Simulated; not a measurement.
**C$_{2}$H$_{6}$F$_{2}$Ge (SMILES C[CH2][GeH]([F])[F]): density, localisation and related maps**

Input file:

```
crystal:
  periodic: [false, false, false]
  atoms:
    - {symbol: C, position_ang: [-2.270995, -0.376626, 1.590376]}
    - {symbol: C, position_ang: [-1.068460, -1.323702, 1.514826]}
    - {symbol: F, position_ang: [0.695076, 0.978505, 0.786788]}
    - {symbol: F, position_ang: [1.804555, -1.564109, 0.600731]}
    - {symbol: Ge, position_ang: [0.321929, -0.671412, 0.311805]}
    - {symbol: H, position_ang: [-3.029490, -0.750468, 2.307691]}
    - {symbol: H, position_ang: [-2.774551, -0.267656, 0.607666]}
    - {symbol: H, position_ang: [-1.963052, 0.635641, 1.919626]}
    - {symbol: H, position_ang: [-0.577935, -1.448536, 2.502571]}
    - {symbol: H, position_ang: [-1.357575, -2.338858, 1.170201]}
    - {symbol: H, position_ang: [0.087937, -0.653805, -1.219346]}
basis:
  gaussian: {orbitals: def2-SVPD}
hamiltonian: {xc: {name: PBE0}}
output: {forces: true, orbitals: {seedname: orbitals}}
```

Command:

```sh
dft run input.yaml --threads 2 --pin off --max-ram 4350MiB --events-out events.jsonl --progress --plain --runs-dir runs
```

Geometry: PBE-D3(BJ)/def2-SVP.

These are results of isolated molecule in a Gaussian basis; Kohn-Sham density functional theory, functional PBE0, not measurements.

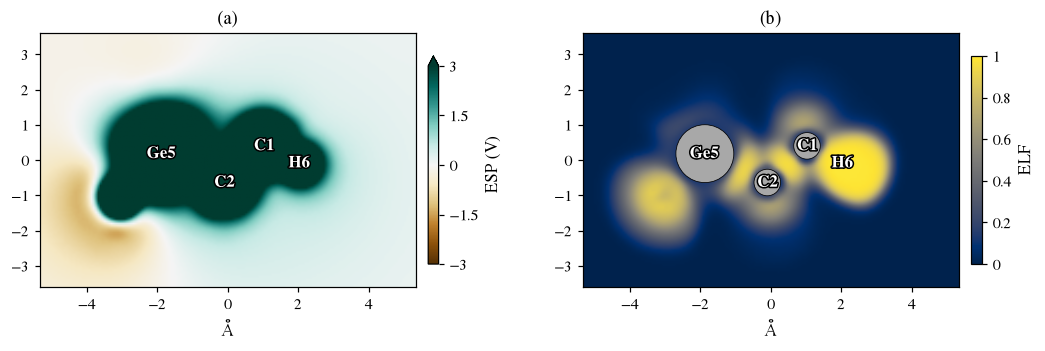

Figure 1. (a) molecular electrostatic potential; (b) electron localisation function on the plane of atoms C1, C2 and Ge5. Grey discs cover the atomic cores in the ELF map.

Q: What do the fields say about this system?

A: The section cuts through C, Ge and H sites. C–C (1.53 Å): the ELF peaks at about 0.95 between the atoms: a shared electron pair. C–Ge (1.95 Å): the ELF peaks at about 0.90 between the atoms (a shared electron pair). C–H (1.11 Å): the ELF climbs to about 1 towards the hydrogen, as it does in any bond to H (an ordinary covalent bond to hydrogen). The ELF also peaks beside F4, away from the bonds: lone-pair regions. In this plane, outside the dense part of the molecule, the potential is most negative (−1.5 V) near F4, which lies off the plane.

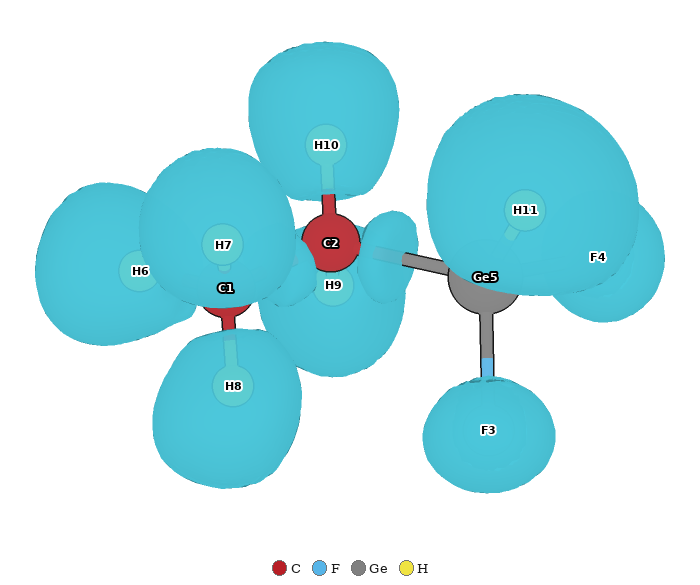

Figure 2. Isosurface of the electron localisation function at 0.8 (cyan), seen at an oblique angle. Only the valence region is drawn (cores and ρ < 0.01 e/Å³ removed).

Q: Where are the electrons localised?

A: At this value the surface marks out one region between bonded C–C atoms (shared pairs), one region between bonded C–Ge atoms (shared pairs), six regions around hydrogen nuclei and two regions wrapped around F (the valence shell of each).


 Ge–F (1.75 Å): the ELF peaks at about 0.80 in the valence shell of F, 0.5 Å from its nucleus, and is about 0.25 at the midpoint.

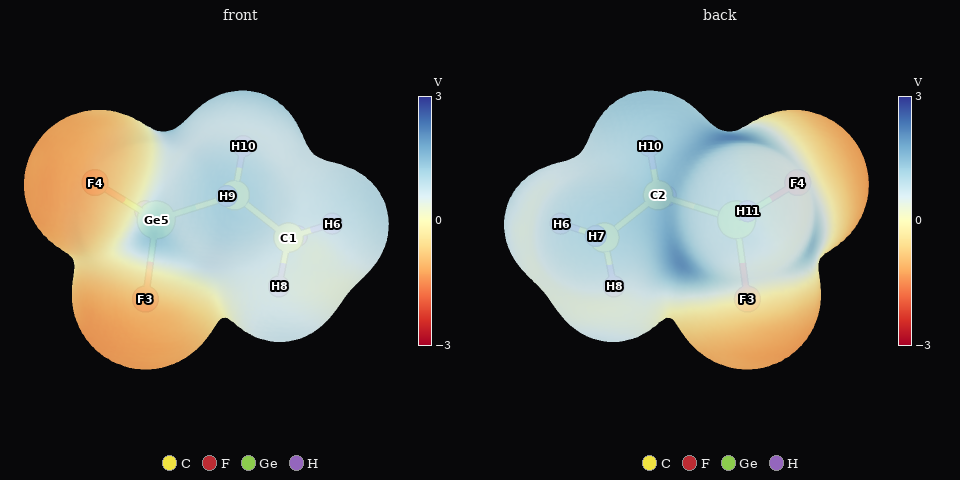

Figure 3. The electrostatic potential painted on the density surface at 0.002 e/bohr³, seen from the front and from behind; the colour scale runs from red (negative) to blue (positive).

Q: Where is the surface potential most negative and most positive?

A: The most negative region (about −1.3 V) lies over F3 and F4, the most positive (about +2.1 V) over Ge5.

Time and hardware: the run behind this (11 atoms in its input) took 6.6 s on 2 threads of Arm Neoverse V2. The host was shared with other jobs. The program was a development build.
